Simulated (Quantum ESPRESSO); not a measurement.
# 1T-ZrS2, 2 layers, AA stacking, stepped through the field along the normal, part 3 of 4

What law, if any, do the results for 1T-ZrS2, 2 layers, AA stacking follow against the field along the normal?

Quantum ESPRESSO 7.5; plane-wave DFT, PBE, GBRV ultrasoft pseudopotentials.

So far. Step 2 (Relaxing cell and ions of the reference):  The last row is no step: it is a fresh SCF in the final cell with a new plane-wave basis, +0 meV from the row before.

**5. Bands along a path, 0 V/Å**

Bands along a path place the edges.

The input, m0.bands.in:

```
&control
  prefix = 'm0.bands'
  outdir = './out'
  pseudo_dir = './pseudo'
  calculation = 'bands'
  tefield = .true.
  dipfield = .true.
/
&system
  ibrav = 0
  nat = 6
  ntyp = 2
  ecutwfc = 40
  ecutrho = 200
  occupations = 'smearing'
  smearing = 'fd'
  degauss = 0.002
  edir = 3
  emaxpos = 0.97
  eopreg = 0.04
  eamp = 0.0
  nbnd = 30
/
&electrons
  conv_thr = 1e-07
  mixing_beta = 0.4
  electron_maxstep = 120
  mixing_mode = 'local-TF'
/
ATOMIC_SPECIES
  S   32.0600  s_pbe_v1.4.uspp.F.UPF
  Zr  91.2240  zr_pbe_v1.uspp.F.UPF
CELL_PARAMETERS angstrom
  3.64344087900000 0.00000000000000 0.00000000000000
  -1.82172044000000 3.15531235900000 0.00000000000000
  0.00000000000000 0.00000000000000 26.50160826000000
ATOMIC_POSITIONS crystal
  S   0.666666666700 0.333333333300 0.336129368100
  Zr  0.000000000000 0.000000000000 0.391224211600
  S   0.333333333300 0.666666666700 0.446208298700
  S   0.666666666700 0.333333333300 0.553791701300
  Zr  0.000000000000 0.000000000000 0.608775788400
  S   0.333333333300 0.666666666700 0.663870631900
K_POINTS crystal_b
4
  0.0000000000 0.0000000000 0.0000000000 10
  0.5000000000 0.0000000000 0.0000000000 10
  0.3333333333 0.3333333333 0.0000000000 10
  0.0000000000 0.0000000000 0.0000000000 1
```

Launch:

```sh
cp -r out/m0.scf.save out/m0.bands.save
cp out/m0.scf.xml out/m0.bands.xml
OMP_NUM_THREADS=1 mpirun -n 4 pw.x -nk 4 -in m0.bands.in > m0.bands.out
```

What it wrote:

```text
[banner, memory and clock lines left out]
Program PWSCF v.7.5 starts

          URL

     Presently no symmetry can be used with electric field

     Atomic positions and unit cell read from directory:
     ./out/m0.bands.save/

     G-vector sticks info

     bravais-lattice index     =            0
     lattice parameter (alat)  =       6.8851  a.u.
     unit-cell volume          =    2055.9991 (a.u.)^3
     number of atoms/cell      =            6
     number of atomic types    =            2
     number of electrons       =        48.00
     number of Kohn-Sham states=           30
     kinetic-energy cutoff     =      40.0000  Ry
     charge density cutoff     =     200.0000  Ry
     Exchange-correlation= SLA  PW   PBE  PBE
                           (   1   4   3   4   0   0   0)

     celldm(1)=   6.885105  celldm(2)=   0.000000  celldm(3)=   0.000000
     celldm(4)=   0.000000  celldm(5)=   0.000000  celldm(6)=   0.000000

     crystal axes: (cart. coord. in units of alat)
               a(1) = (   1.000000   0.000000   0.000000 )
               a(2) = (  -0.500000   0.866025   0.000000 )
               a(3) = (   0.000000   0.000000   7.273786 )

     reciprocal axes: (cart. coord. in units 2 pi/alat)
               b(1) = (  1.000000  0.577350 -0.000000 )
               b(2) = (  0.000000  1.154701  0.000000 )
               b(3) = (  0.000000 -0.000000  0.137480 )

     PseudoPot. # 1 for S  read from file:
     ./pseudo/s_pbe_v1.4.uspp.F.UPF
     Pseudo is Ultrasoft + core correction, Zval =  6.0
     Generated by new atomic code, or converted to UPF format
     Using radial grid of  907 points,  6 beta functions with:
                l(1) =   0
                l(2) =   0
                l(3) =   1
                l(4) =   1
                l(5) =   2
                l(6) =   2
     Q(r) pseudized with  8 coefficients,  rinner =    1.300   1.300   1.300
                                                       1.300   1.300

     PseudoPot. # 2 for Zr read from file:
     ./pseudo/zr_pbe_v1.uspp.F.UPF
     Pseudo is Ultrasoft + core correction, Zval = 12.0
     Generated by new atomic code, or converted to UPF format
     Using radial grid of  887 points,  6 beta functions with:
                l(1) =   0
                l(2) =   0
                l(3) =   1
                l(4) =   1
                l(5) =   2
                l(6) =   2
     Q(r) pseudized with  6 coefficients,  rinner =    1.200   1.200   1.200
                                                       1.200   1.200

     atomic species   valence    mass     pseudopotential
     S                 6.00    32.06000     S ( 1.00)
     Zr               12.00    91.22400     Zr( 1.00)

     No symmetry found

   Cartesian axes

     site n.     atom                  positions (alat units)
         1        S      tau(   1) = (   0.5000000   0.2886751   2.4449330  )
         2        Zr     tau(   2) = (   0.0000000   0.0000000   2.8456811  )
         3        S      tau(   3) = (  -0.0000000   0.5773503   3.2456236  )
         4        S      tau(   4) = (   0.5000000   0.2886751   4.0281622  )
         5        Zr     tau(   5) = (   0.0000000   0.0000000   4.4281046  )
         6        S      tau(   6) = (  -0.0000000   0.5773503   4.8288527  )

     number of k points=    31  Fermi-Dirac smearing, width (Ry)=  0.0020
                       cart. coord. in units 2pi/alat
        k(    1) = (   0.0000000   0.0000000   0.0000000), wk =   0.0645161
        k(    2) = (   0.0500000   0.0288675   0.0000000), wk =   0.0645161
        k(    3) = (   0.1000000   0.0577350   0.0000000), wk =   0.0645161
        k(    4) = (   0.1500000   0.0866025   0.0000000), wk =   0.0645161
        k(    5) = (   0.2000000   0.1154701   0.0000000), wk =   0.0645161
        k(    6) = (   0.2500000   0.1443376   0.0000000), wk =   0.0645161
        k(    7) = (   0.3000000   0.1732051   0.0000000), wk =   0.0645161
        k(    8) = (   0.3500000   0.2020726   0.0000000), wk =   0.0645161
        k(    9) = (   0.4000000   0.2309401   0.0000000), wk =   0.0645161
        k(   10) = (   0.4500000   0.2598076   0.0000000), wk =   0.0645161
        k(   11) = (   0.5000000   0.2886751   0.0000000), wk =   0.0645161
        k(   12) = (   0.4833333   0.3175426   0.0000000), wk =   0.0645161
        k(   13) = (   0.4666667   0.3464102   0.0000000), wk =   0.0645161
        k(   14) = (   0.4500000   0.3752777   0.0000000), wk =   0.0645161
        k(   15) = (   0.4333333   0.4041452   0.0000000), wk =   0.0645161
        k(   16) = (   0.4166667   0.4330127   0.0000000), wk =   0.0645161
        k(   17) = (   0.4000000   0.4618802   0.0000000), wk =   0.0645161
        k(   18) = (   0.3833333   0.4907477   0.0000000), wk =   0.0645161
        k(   19) = (   0.3666667   0.5196152   0.0000000), wk =   0.0645161
        k(   20) = (   0.3500000   0.5484828   0.0000000), wk =   0.0645161
        k(   21) = (   0.3333333   0.5773503   0.0000000), wk =   0.0645161
        k(   22) = (   0.3000000   0.5196152   0.0000000), wk =   0.0645161
        k(   23) = (   0.2666667   0.4618802   0.0000000), wk =   0.0645161
        k(   24) = (   0.2333333   0.4041452   0.0000000), wk =   0.0645161
        k(   25) = (   0.2000000   0.3464102   0.0000000), wk =   0.0645161
        k(   26) = (   0.1666667   0.2886751   0.0000000), wk =   0.0645161
        k(   27) = (   0.1333333   0.2309401   0.0000000), wk =   0.0645161
        k(   28) = (   0.1000000   0.1732051   0.0000000), wk =   0.0645161
        k(   29) = (   0.0666667   0.1154701   0.0000000), wk =   0.0645161
        k(   30) = (   0.0333333   0.0577350   0.0000000), wk =   0.0645161
        k(   31) = (   0.0000000   0.0000000   0.0000000), wk =   0.0645161

     Dense  grid:    98217 G-vectors     FFT dimensions: (  32,  32, 225)

     Smooth grid:    70077 G-vectors     FFT dimensions: (  27,  27, 216)

     The potential is recalculated from file :
     ./out/m0.bands.save/charge-density

     negative rho (up, down):  1.287E-01 0.000E+00

     Adding external electric field

     Computed dipole along edir(3) :
        Dipole                0.0000 Ry au,          0.0001 Debye
        Dipole field          0.0000 Ry au,

        Potential amp.       -0.0000 Ry
        Total length         48.0776 bohr

     Starting wfcs are   42 randomized atomic wfcs

     Band Structure Calculation
     Davidson diagonalization with overlap

     ethr =  2.08E-10,  avg # of iterations = 35.5

     End of band structure calculation

          k = 0.0000 0.0000 0.0000 (  8651 PWs)   bands (ev):

   -49.2651 -49.2648 -27.3362 -27.3357 -27.1761 -27.1761 -27.1758 -27.1758
[...]
0.7963   0.8796   2.7947   2.8397   3.0531   3.2019

          k = 0.4000 0.2309 0.0000 (  8826 PWs)   bands (ev):

   -49.2463 -49.2460 -27.4294 -27.4291 -27.2787 -27.2784 -27.2312 -27.2309
   -12.1124 -12.0109 -11.6593 -11.5655  -4.5518  -4.4251  -3.6609  -3.2467
    -2.8714  -2.7686  -2.7662  -2.4762  -1.8025  -1.4632  -1.3027  -1.2311
     0.7109   0.8031   2.9229   2.9533   3.2074   3.2916

          k = 0.4500 0.2598 0.0000 (  8804 PWs)   bands (ev):

   -49.2448 -49.2445 -27.4486 -27.4483 -27.2743 -27.2739 -27.2355 -27.2352
   -12.0906 -12.0135 -11.5686 -11.4917  -4.7241  -4.6389  -3.5431  -3.1438
    -2.8967  -2.7900  -2.7143  -2.5628  -1.8921  -1.4507  -1.2938  -1.2819
     0.6546   0.7522   3.0100   3.0243   3.3254   3.3533

          k = 0.5000 0.2887 0.0000 (  8786 PWs)   bands (ev):

   -49.2443 -49.2440 -27.4552 -27.4549 -27.2727 -27.2723 -27.2370 -27.2367
   -12.0845 -12.0170 -11.5331 -11.4646  -4.7843  -4.7159  -3.4686  -3.1024
    -2.9064  -2.7985  -2.7327  -2.6167  -1.9041  -1.4449  -1.3029  -1.2730
     0.6343   0.7340   3.0420   3.0483   3.3716   3.3758

          k = 0.4833 0.3175 0.0000 (  8808 PWs)   bands (ev):

   -49.2442 -49.2439 -27.4542 -27.4538 -27.2726 -27.2722 -27.2390 -27.2387
   -12.0788 -12.0117 -11.5353 -11.4678  -4.7708  -4.7037  -3.4800  -3.1394
    -2.8969  -2.7733  -2.7249  -2.6099  -1.8948  -1.5042  -1.3275  -1.3093
     0.6774   0.7820   3.0355   3.0409   3.3568   3.3612

          k = 0.4667 0.3464 0.0000 (  8800 PWs)   bands (ev):

   -49.2441 -49.2438 -27.4511 -27.4508 -27.2721 -27.2717 -27.2448 -27.2445
   -12.0621 -11.9961 -11.5418 -11.4773  -4.7305  -4.6674  -3.5112  -3.2229
    -2.8698  -2.7235  -2.7028  -2.5904  -1.8697  -1.6635  -1.4751  -1.3314
     0.7930   0.9102   3.0186   3.0213   3.3130   3.3186

          k = 0.4500 0.3753 0.0000 (  8813 PWs)   bands (ev):

   -49.2438 -49.2435 -27.4461 -27.4458 -27.2714 -27.2710 -27.2543 -27.2540
   -12.0351 -11.9711 -11.5523 -11.4927  -4.6644  -4.6077  -3.5552  -3.3206
    -2.8294  -2.6768  -2.6693  -2.5613  -1.8864  -1.8371  -1.6797  -1.3729
     0.9536   1.0858   2.9956   2.9970   3.2422   3.2514

          k = 0.4333 0.4041 0.0000 (  8787 PWs)   bands (ev):

   -49.2435 -49.2432 -27.4392 -27.4389 -27.2705 -27.2701 -27.2669 -27.2666
   -11.9990 -11.9380 -11.5665 -11.5136  -4.5740  -4.5260  -3.6047  -3.4169
    -2.7821  -2.6473  -2.6292  -2.5268  -2.1368  -1.9158  -1.7952  -1.4365
     1.1370   1.2803   2.9709   2.9738   3.1479   3.1653

          k = 0.4167 0.4330 0.0000 (  8789 PWs)   bands (ev):

   -49.2431 -49.2428 -27.4306 -27.4303 -27.2820 -27.2817 -27.2694 -27.2691
   -11.9559 -11.8988 -11.5838 -11.5392  -4.4615  -4.4242  -3.6534  -3.5037
    -2.7513  -2.6604  -2.5915  -2.4881  -2.3653  -2.1171  -1.7747  -1.5235
     1.3299   1.4739   2.9464   2.9498   3.0379   3.0694

          k = 0.4000 0.4619 0.0000 (  8797 PWs)   bands (ev):

   -49.2427 -49.2424 -27.4204 -27.4201 -27.2990 -27.2987 -27.2684 -27.2680
   -11.9078 -11.8560 -11.6036 -11.5687  -4.3300  -4.3047  -3.6968  -3.5760
    -2.8422  -2.7633  -2.5575  -2.4547  -2.4447  -2.2365  -1.7687  -1.6327
     1.5249   1.6533   2.8950   2.9062   2.9572   2.9771

          k = 0.3833 0.4907 0.0000 (  8787 PWs)   bands (ev):

   -49.2423 -49.2420 -27.4089 -27.4086 -27.3169 -27.3166 -27.2673 -27.2670
   -11.8578 -11.8128 -11.6247 -11.6009  -4.1841  -4.1706  -3.7318  -3.6306
    -3.0606  -2.9508  -2.4919  -2.4279  -2.4011  -2.2632  -1.7810  -1.7604
     1.7156   1.8066   2.7780   2.8497   2.9008   2.9402

          k = 0.3667 0.5196 0.0000 (  8791 PWs)   bands (ev):

   -49.2420 -49.2417 -27.3961 -27.3958 -27.3349 -27.3346 -27.2665 -27.2661
   -11.8093 -11.7730 -11.6458 -11.6336  -4.0321  -4.0264  -3.7559  -3.6644
    -3.2928  -3.1622  -2.4123  -2.3775  -2.3645  -2.2445  -1.9005  -1.8072
     1.8902   1.9207   2.6723   2.7987   2.8347   2.9228

          k = 0.3500 0.5485 0.0000 (  8787 PWs)   bands (ev):

   -49.2418 -49.2415 -27.3824 -27.3821 -27.3522 -27.3519 -27.2659 -27.2655
   -11.7673 -11.7437 -11.6643 -11.6624  -3.8948  -3.8853  -3.7612  -3.6716
    -3.5041  -3.3508  -2.3612  -2.3414  -2.2932  -2.2120  -2.0455  -1.8357
     1.9852   2.0204   2.6166   2.7374   2.8119   2.8928

          k = 0.3333 0.5774 0.0000 (  8811 PWs)   bands (ev):

   -49.2417 -49.2414 -27.3682 -27.3679 -27.3677 -27.3674 -27.2656 -27.2653
   -11.7408 -11.7406 -11.6737 -11.6734  -3.8284  -3.8283  -3.6975  -3.6573
    -3.6570  -3.4449  -2.3390  -2.3389  -2.1908  -2.1829  -2.1828  -1.8491
     2.0032   2.0657   2.6542   2.6542   2.8473   2.8473

          k = 0.3000 0.5196 0.0000 (  8793 PWs)   bands (ev):

   -49.2421 -49.2418 -27.3919 -27.3916 -27.3379 -27.3376 -27.2667 -27.2663
   -11.7966 -11.7490 -11.6686 -11.6589  -3.9786  -3.9586  -3.7769  -3.6514
    -3.3687  -3.2077  -2.4336  -2.4060  -2.3534  -2.1618  -1.9501  -1.7860
     1.9649   1.9849   2.4781   2.7179   2.9132   2.9774

          k = 0.2667 0.4619 0.0000 (  8797 PWs)   bands (ev):

   -49.2433 -49.2430 -27.4021 -27.4018 -27.3079 -27.3076 -27.2698 -27.2695
   -11.8631 -11.7700 -11.7080 -11.6808  -4.0663  -4.0611  -3.7966  -3.5940
    -3.0903  -2.9009  -2.5653  -2.4896  -2.4563  -2.2007  -1.6901  -1.6267
     1.8819   1.8928   2.3102   2.5623   3.1045   3.1337

          k = 0.2333 0.4041 0.0000 (  8815 PWs)   bands (ev):

   -49.2455 -49.2452 -27.3960 -27.3957 -27.2840 -27.2837 -27.2711 -27.2707
   -11.9459 -11.7865 -11.7859 -11.7612  -4.0160  -3.9959  -3.8211  -3.5600
    -2.9599  -2.6994  -2.6446  -2.4735  -2.4501  -2.2679  -1.4219  -1.4089
     1.7659   1.8262   2.1526   2.3998   3.2225   3.2249

          k = 0.2000 0.3464 0.0000 (  8793 PWs)   bands (ev):

   -49.2485 -49.2482 -27.3740 -27.3737 -27.2875 -27.2871 -27.2501 -27.2498
   -12.0893 -11.9269 -11.8448 -11.7631  -3.9745  -3.8188  -3.6550  -3.5642
    -3.1314  -2.7267  -2.5826  -2.3466  -2.2657  -2.2160  -1.1750  -1.1545
     1.6621   1.7654   2.0074   2.2310   3.2548   3.2633

          k = 0.1667 0.2887 0.0000 (  8777 PWs)   bands (ev):

   -49.2521 -49.2518 -27.3387 -27.3384 -27.2976 -27.2972 -27.2277 -27.2274
   -12.2888 -12.1203 -11.8677 -11.7386  -4.0137  -3.6451  -3.4612  -3.4572
    -3.2316  -2.8871  -2.4953  -2.2643  -1.9774  -1.9508  -0.9988  -0.8952
     1.6125   1.7178   1.8876   2.0545   3.1120   3.2086

          k = 0.1333 0.2309 0.0000 (  8735 PWs)   bands (ev):

   -49.2559 -49.2556 -27.3088 -27.3084 -27.2954 -27.2950 -27.2090 -27.2087
   -12.5036 -12.3276 -11.8718 -11.7048  -4.0811  -3.6452  -3.5935  -3.2749
    -2.9642  -2.9606  -2.2976  -2.1425  -1.6220  -1.5823  -0.9506  -0.6831
     1.6099   1.6862   1.7835   1.8769   2.8294   3.0329

          k = 0.1000 0.1732 0.0000 (  8715 PWs)   bands (ev):

   -49.2595 -49.2592 -27.3195 -27.3191 -27.2506 -27.2503 -27.1945 -27.1942
   -12.7023 -12.5209 -11.8674 -11.6689  -4.2377  -3.6971  -3.5527  -3.2677
    -2.9234  -2.9227  -1.8098  -1.7893  -1.2470  -1.1804  -1.0492  -0.5743
     1.6094   1.6426   1.6492   1.6946   2.5298   2.7925

          k = 0.0667 0.1155 0.0000 (  8693 PWs)   bands (ev):

   -49.2625 -49.2622 -27.3284 -27.3279 -27.2118 -27.2115 -27.1843 -27.1840
   -12.8612 -12.6767 -11.8607 -11.6377  -4.4111  -3.8017  -3.3684  -3.2013
    -2.9808  -2.9600  -1.3461  -1.2589  -1.1656  -0.8591  -0.7987  -0.5834
     1.4751   1.5053   1.5445   1.5501   2.2802   2.5564

          k = 0.0333 0.0577 0.0000 (  8675 PWs)   bands (ev):

   -49.2644 -49.2641 -27.3342 -27.3336 -27.1855 -27.1852 -27.1782 -27.1779
   -12.9634 -12.7776 -11.8553 -11.6168  -4.5316  -3.8921  -3.1451  -3.1041
    -3.0366  -3.0097  -1.5913  -0.7768  -0.6494  -0.6340  -0.5775  -0.5013
     1.3212   1.3457   1.3745   1.3953   2.1350   2.3799

          k = 0.0000 0.0000 0.0000 (  8651 PWs)   bands (ev):

   -49.2651 -49.2648 -27.3362 -27.3357 -27.1761 -27.1761 -27.1758 -27.1758
   -12.9986 -12.8124 -11.8533 -11.6094  -4.5739  -3.9259  -3.0584  -3.0584
    -3.0304  -3.0304  -1.7244  -0.7306  -0.4825  -0.4825  -0.3906  -0.3906
     1.2593   1.2593   1.2828   1.2828   2.0940   2.3166

     XML data file, pseudopotentials, collected wavefunctions

                                        0.00s GPU  (     296 calls)
```

The job ended after 43 s (4 MPI ranks of Arm Neoverse V1, shared host; peak memory 0.46 GiB).

Numbers from this step:

- valence top, on the run's zero: -0.3906 eV
- conduction bottom, on the run's zero: 0.6343 eV

Band numbers count within the set of bands kept for display. Electronic bands along the path, in eV, zero at the highest filled level of the SCF mesh; v1 is the highest filled band, c1 the lowest empty one:

| point | v4 | v3 | v2 | v1 | c1 | c2 | c3 | c4 |
| --- | --- | --- | --- | --- | --- | --- | --- | --- |
| Γ | -0.09 | -0.09 | 0.00 | 0.00 | 1.65 | 1.65 | 1.67 | 1.67 |
| M | -1.51 | -1.05 | -0.91 | -0.88 | 1.02 | 1.12 | 3.43 | 3.44 |
| K | -1.80 | -1.79 | -1.79 | -1.46 | 2.39 | 2.46 | 3.04 | 3.04 |
| Γ | -0.09 | -0.09 | 0.00 | 0.00 | 1.65 | 1.65 | 1.67 | 1.67 |

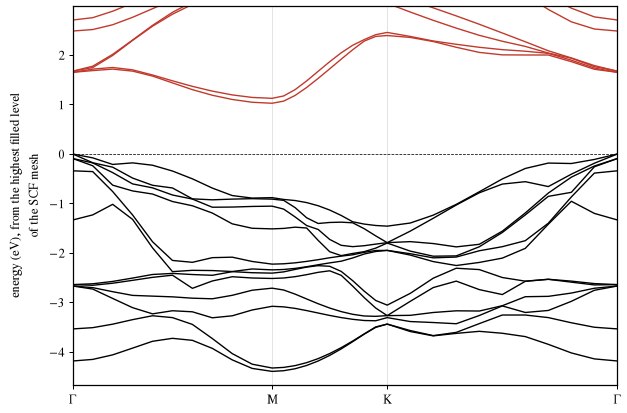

Electronic bands along the path; lines of filled and empty bands in two colours.

Along this path the valence top lies at Γ and the conduction bottom at M.

**6. SCF with pw.x, 0.05 V/Å**

The input, m1.scf.in:

```
&control
  prefix = 'm1.scf'
  outdir = './out'
  pseudo_dir = './pseudo'
  calculation = 'scf'
  tprnfor = .true.
  tefield = .true.
  dipfield = .true.
/
&system
  ibrav = 0
  nat = 6
  ntyp = 2
  ecutwfc = 40
  ecutrho = 200
  occupations = 'smearing'
  smearing = 'fd'
  degauss = 0.002
  edir = 3
  emaxpos = 0.97
  eopreg = 0.04
  eamp = 0.00097235
  nbnd = 30
/
&electrons
  conv_thr = 1e-09
  mixing_beta = 0.4
  electron_maxstep = 120
  mixing_mode = 'plain'
  startingpot = 'file'
/
ATOMIC_SPECIES
  S   32.0600  s_pbe_v1.4.uspp.F.UPF
  Zr  91.2240  zr_pbe_v1.uspp.F.UPF
CELL_PARAMETERS angstrom
  3.64344087900000 0.00000000000000 0.00000000000000
  -1.82172044000000 3.15531235900000 0.00000000000000
  0.00000000000000 0.00000000000000 26.50160826000000
ATOMIC_POSITIONS crystal
  S   0.666666666700 0.333333333300 0.336129368100
  Zr  0.000000000000 0.000000000000 0.391224211600
  S   0.333333333300 0.666666666700 0.446208298700
  S   0.666666666700 0.333333333300 0.553791701300
  Zr  0.000000000000 0.000000000000 0.608775788400
  S   0.333333333300 0.666666666700 0.663870631900
K_POINTS automatic
  12 12 1 0 0 0
```

Launch:

```sh
cp -r out/m0.scf.save out/m1.scf.save
OMP_NUM_THREADS=1 mpirun -n 4 pw.x -nk 4 -in m1.scf.in > m1.scf.out
```

What it wrote:

```text
[banner, memory and clock lines left out]
Program PWSCF v.7.5 starts
[...]
number of electrons       =        48.00
     number of Kohn-Sham states=           30
     kinetic-energy cutoff     =      40.0000  Ry
     charge density cutoff     =     200.0000  Ry
[...]
number of k points=    74  Fermi-Dirac smearing, width (Ry)=  0.0020
[...]
Dense  grid:    98217 G-vectors     FFT dimensions: (  32,  32, 225)
[...]
The initial density is read from file :
[...]
negative rho (up, down):  1.287E-01 0.000E+00
[...]
Starting wfcs are   42 randomized atomic wfcs
[...]
negative rho (up, down):  1.287E-01 0.000E+00
[...]
estimated scf accuracy    <       0.00410699 Ry
[...]
negative rho (up, down):  1.287E-01 0.000E+00
[...]
estimated scf accuracy    <       0.03118665 Ry
[...]
negative rho (up, down):  1.287E-01 0.000E+00
[...]
estimated scf accuracy    <       0.00013773 Ry
[...]
negative rho (up, down):  1.287E-01 0.000E+00
[...]
estimated scf accuracy    <       0.00001068 Ry
[...]
negative rho (up, down):  1.287E-01 0.000E+00
[...]
estimated scf accuracy    <       0.00000178 Ry
[...]
negative rho (up, down):  1.287E-01 0.000E+00
[...]
estimated scf accuracy    <       0.00000233 Ry
[...]
negative rho (up, down):  1.287E-01 0.000E+00
[...]
estimated scf accuracy    <       0.00000192 Ry
[...]
negative rho (up, down):  1.287E-01 0.000E+00
[...]
estimated scf accuracy    <       0.00000028 Ry
[...]
negative rho (up, down):  1.287E-01 0.000E+00
[...]
estimated scf accuracy    <       0.00000001 Ry
[...]
negative rho (up, down):  1.287E-01 0.000E+00
[...]
estimated scf accuracy    <       0.00000001 Ry
[...]
negative rho (up, down):  1.287E-01 0.000E+00
[...]
Computed dipole along edir(3) :
        Dipole                0.0575 Ry au,          0.1460 Debye
        Dipole field          0.0004 Ry au,
        E field amplitude [Ha a.u.]:  9.7235E-04
        Potential amp.        0.0597 Ry
        Total length         48.0776 bohr
[...]
the Fermi energy is     0.1236 ev
!    total energy              =    -295.38307065 Ry
     estimated scf accuracy    <          2.8E-10 Ry
     smearing contrib. (-TS)   =      -0.00000000 Ry
     internal energy E=F+TS    =    -295.38307065 Ry
[...]
one-electron contribution =   -2162.99002644 Ry
     hartree contribution      =    1085.00322466 Ry
     xc contribution           =     -69.39495720 Ry
     ewald contribution        =     851.99877988 Ry
     electric field correction =      -0.00009155 Ry
     convergence has been achieved in  11 iterations
     negative rho (up, down):  1.287E-01 0.000E+00
[...]
Total force =     0.006755     Total SCF correction =     0.000072
[...]
```

Wall time 2.4 min (4 MPI ranks); peak memory 0.9 GiB.

Numbers from this step:

| Property | Result |
| --- | --- |
| free energy | -4018.8914 eV |
| Fermi energy | 0.1236 eV |
| dipole along the normal | 0.03040 e·Å |
| valence top, on the run's zero | -0.3763 eV |
| conduction bottom, on the run's zero | 0.6373 eV |
| gap by band count | 1.014 eV |

(Part 3 of 4 ends here.)

[Logs are printed without paths, hosts, clocks, repeated set-up lines and the standing remarks that a program may print on its own settings, such as how far it seeks lower states.]

[Hosts, paths, dates, database ids (printed as entryN), source tags and the programs' standing remarks are cut or masked in the printed files.]

[Maps of the electrostatic potential energy from the unnamed code leave out the sawtooth potential of an applied field or a dipole correction, so their vacuum need not be flat; planar profiles and work functions include it.]
